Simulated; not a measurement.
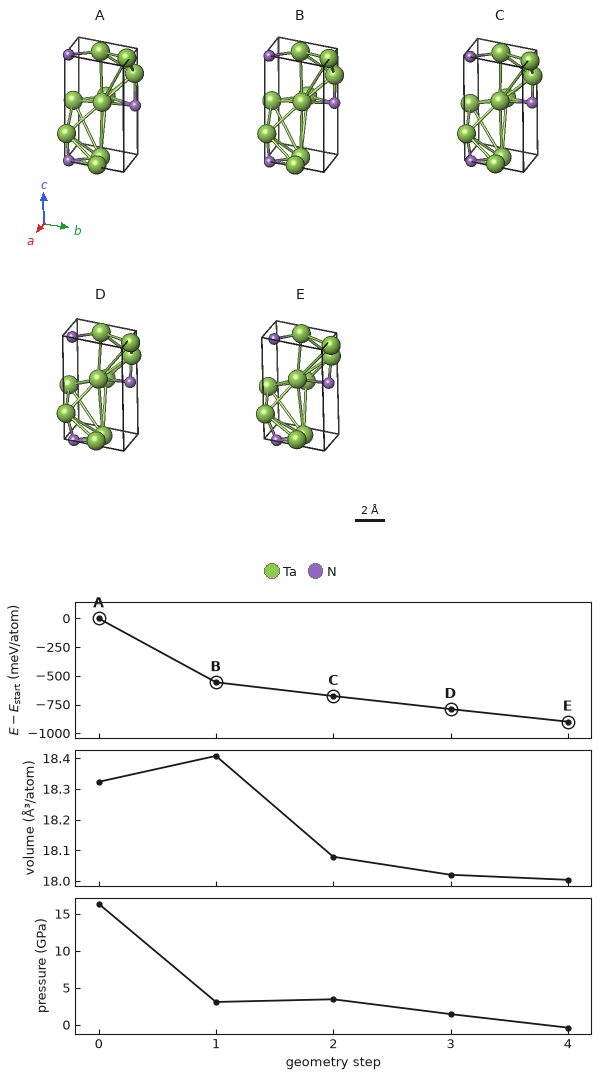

Frames of a relaxation of crystalline Ta₄N (a generated structure, set up in P1) (coarse preliminary run), marked on the history of the run. Style: ball-and-stick. Shown: the cell of the calculation, reduced to other axes, slightly off an axis. Lengths and directions refer to the drawn axes.

Computed with DFT PBE, scalar-relativistic, plane waves, PAW.

Input file:
```yaml
crystal:
  lattice:
    - [5.3282704674, -0.0371129095, 0.0044809853]
    - [-2.6962759562, 4.5689126654, 0.0171604212]
    - [0.0066059855, 0.0330259755, 7.5579529531]
  atoms:
    - { symbol: Ta, position: [0.4996812791, -0.010534069, 0.0014608934] }
    - { symbol: Ta, position: [0.4852314197, 0.0009956413, 0.5216566563] }
    - { symbol: Ta, position: [-0.0470709407, 0.4896056368, 0.0105998529] }
    - { symbol: Ta, position: [0.0353862081, 0.5117709063, 0.4996522556] }
    - { symbol: Ta, position: [0.5364988104, 0.4838140584, -0.0056183267] }
    - { symbol: Ta, position: [0.4911005971, 0.5153832658, 0.4879403962] }
    - { symbol: Ta, position: [-0.0109150641, 0.0163428786, 0.2566395376] }
    - { symbol: Ta, position: [0.029750917, -0.0126098822, 0.7659011228] }
    - { symbol: "N", position: [0.9663222625, 0.0253369974, 0.0014328367] }
    - { symbol: "N", position: [1.014014511, -0.0201054335, 0.4603347753] }
basis:
  ecutwfc: 420
kpoints:
  mp_grid: { grid: [6, 6, 4] }
hamiltonian:
  xc: pbe
scf:
  occupations: { method: gaussian, width: 0.2 }
  lower_state_search: "off"
output:
  forces: true
  stress: true
  eigenvalues: true
relax:
  adjacent_minimum: "off"
  f_tol: 0.025
  max_steps: 60
  cell: { stress_tol: 0.25 }
```

Launched with:
```bash
dft run input.yaml --threads 1 --pin off --max-ram 2560MiB --backend cpu --events-out ev --progress --plain --runs-dir out
```

What happens along the run?

The run was cut off at its time limit before the relaxation converged, so the last structure is only a point on the way. After 4 geometry steps the energy has fallen by 899 meV per atom. The largest force component goes from 24 to 2.4 eV/Å. Pressure: 16.37 GPa at the start and −0.39 GPa at the end. N9 moves most relative to the cell: 0.59 Å roughly along [−1 2 0]. Largest moves by element: N 0.59 Å, Ta 0.47 Å. The drawn cell changes as follows: a 5.241 → 5.254 Å (+0.3 %), b 5.305 → 5.369 Å (+1.2 %), c 7.558 → 7.245 Å (−4.1 %), α 89.6° → 90.8°, β 89.5° → 88.0°, γ 60.7° → 61.9°; the volume changes by −1.7 %. Some distances before and after: Ta3–Ta6 4.406 → 3.591 Å, Ta2–Ta5 4.584 → 3.776 Å, Ta1–Ta6 4.644 → 3.853 Å, Ta3–Ta4 3.719 → 3.046 Å. New near contacts form: Ta3–Ta4 (3.72 → 3.05 Å). Bond angles that change, for instance: Ta7–N9–Ta8 160.6° → 120.0°, Ta3–N9–Ta8 103.9° → 130.6°, Ta6–N10–Ta7 94.0° → 74.5°. The space group stays P1 (No. 1). The run took 7 min on 1 thread of Intel(R) Xeon(R) Platinum 8259CL CPU @ 2.50GHz (Skylake/Cascade Lake), on a shared host, peak memory 0.93 GiB. From step 0 to 1: N10 moves most (0.19 Å), volume +0.5 %, energy −556 meV per atom. From step 1 to 2: Ta6 moves most (0.19 Å), volume −1.8 %, energy −120 meV per atom. From step 2 to 3: N9 moves most (0.20 Å), volume −0.3 %, energy −114 meV per atom. From step 3 to 4: N9 moves most (0.20 Å), energy −110 meV per atom.
